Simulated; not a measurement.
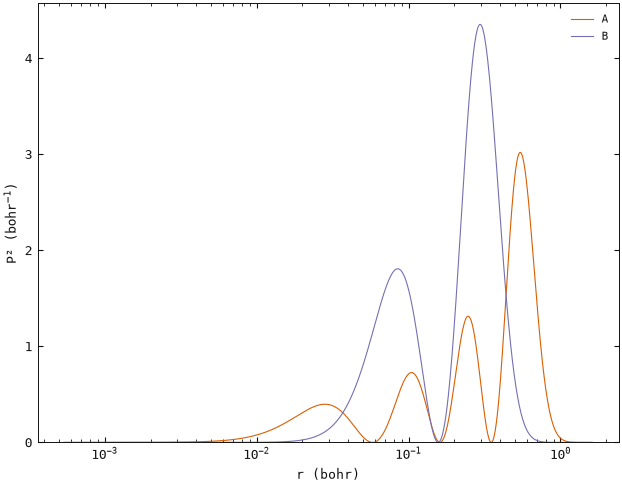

Np⁵²⁺ (Z = 93, 41 electrons) in the configuration [Ar] 3d10 4s2 4p5 4d5 5p1 (high spin). All numbers are computed, not measured: scalar-relativistic Kohn-Sham, LDA (Slater exchange, Perdew-Zunger correlation), spin-polarised, spherical densities, point nucleus (the in-house radial solver).

```
Z 93
configuration [Ar] 3d10 4s2 4p5 4d5 5p1 5s0 4f0 5d0 6p0
relativity scalar-relativistic
functional lda,pz
spin polarised
nucleus point
c 137.035999084
```

The plot shows the radial probability densities P² of 4d up and 5p up.

Question: Which curve belongs to which orbital?

Answer: A is 5p up; B is 4d up. 4d up: outer maximum at 0.296 bohr, ⟨r⟩ = 0.304 bohr, 1 node, eigenvalue −3069 eV; 5p up: outer maximum at 0.543 bohr, ⟨r⟩ = 0.526 bohr, 3 nodes, eigenvalue −1990 eV.

The run behind this took 0.2 s of wall time on one thread (processor not recorded).
